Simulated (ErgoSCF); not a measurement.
# NH+ (SMILES [NH+]): UB3LYP/6-311+G(d) (Cartesian functions)

Aim: the energy change on altering one bond length of NH+ at UB3LYP/6-311+G* (Cartesian functions), from 2 runs. 

The calculation is run with ErgoSCF 3.8.

13 further runs of the same task are left out: 7 that didn't finish, 6 set aside as unsound or not needed.

## (1) The structure to begin with

NH+ has 2 atoms, charge +1, and is taken as a doublet. SMILES: `[NH+]`. Geometry: relaxed at GFN2-xTB.

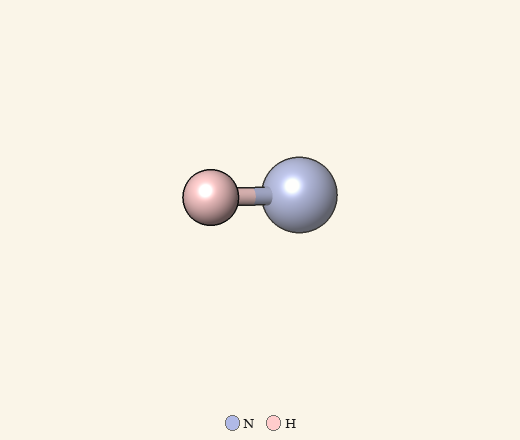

Viewed from a chosen angle; nitrogen light blue, hydrogen pink.

## (2) The energy at UB3LYP/6-311+G(d) (Cartesian functions)

input.ego reads:

```
# B3LYP-G on HN
set_nthreads(1)
molecule_inline Angstrom
N  0.000000 0.000000 0.000000
H  0.000000 0.000000 1.092650
EOF
scf.max_number_of_iterations = 150
scf.use_diagonalization = 1
charge = 1
basis = "6-311+Gs"
use_6_d_functions = 1
spin_polarization = 1
scf.output_mulliken_pop = 1
tmpdir = "."
XC.type = "LMG"
run "B3LYP-G"
```

Run with:

```bash
$ ergo input.ego
```

The program printed:

```text
[...]
INMA  use_6_d_functions := 1
[...]
INSC Energy   1 =        -24.31179645042
[...]
INDE E_LUMO =         -0.63328226051
[...]
INSC Energy  11 =        -54.73507883856  ( diff     -0.000000000000881 )
[...]
RESC CONVERGED after  11 iterations.
RESC FINAL ENERGY:        -54.73507883856
RESC FINAL <S2> =          0.75223529134
[...]
INSC SCF: dipole_moment_x [atomic units] =       0.00000000
INSC SCF: dipole_moment_y [atomic units] =      -0.00000000
INSC SCF: dipole_moment_z [atomic units] =       0.97260117
[...]
```

It took 0.8 s on 1 thread of Intel Xeon 6975P-C (Granite Rapids), shared host; peak memory 0.26 GiB.

## (3) The distorted shape

ergo.in reads:

```
# single point, HN
set_nthreads("env")
molecule_inline Angstrom
N        0.000000       0.000000      -0.546350
H        0.000000       0.000000       1.092650
EOF
basis = "6-311+Gs"
spin_polarization = 1
scf.output_mulliken_pop = 1
charge = 1
scf.use_diagonalization = 1
scf.max_number_of_iterations = 150
XC.type = "LMG"
tmpdir = "."
use_6_d_functions = 1
run "B3LYP-G"
```

Run with:

```bash
$ ergo ergo.in
```

The program printed:

```text
[...]
INMA  use_6_d_functions := 1
[...]
INSC Energy   1 =        -24.33440206614
[...]
INDE E_LUMO =         -0.59137649206
[...]
INSC Energy  14 =        -54.66943425515  ( diff     -0.000000000003794 )
[...]
RESC CONVERGED after  14 iterations.
RESC FINAL ENERGY:        -54.66943425515
RESC FINAL <S2> =          0.78026628596
[...]
INSC SCF: dipole_moment_x [atomic units] =      -0.00000000
INSC SCF: dipole_moment_y [atomic units] =       0.00000000
INSC SCF: dipole_moment_z [atomic units] =       0.40351435
[...]
```

Run time: 1 s. Hardware: 1 thread of Intel Xeon 6975P-C (Granite Rapids), shared host; peak memory 0.26 GiB.

## (4) What came out

Level: UB3LYP/6-311+G* (Cartesian functions).

```
                                                         quantity         value
                                        first shape: total energy  -54.73508 Eh
                                                first shape: ⟨S²⟩         0.752
                                    distorted shape: total energy  -54.66943 Eh
                                            distorted shape: ⟨S²⟩         0.780
energy change with the N1–H2 bond stretched from 1.093 to 1.639 Å      1.786 eV
```

What this shows: With the N1–H2 bond stretched from 1.093 to 1.639 Å the energy rises by 1.79 eV (41 kcal/mol). The first shape isn't relaxed at this level, so the change isn't measured from a minimum.
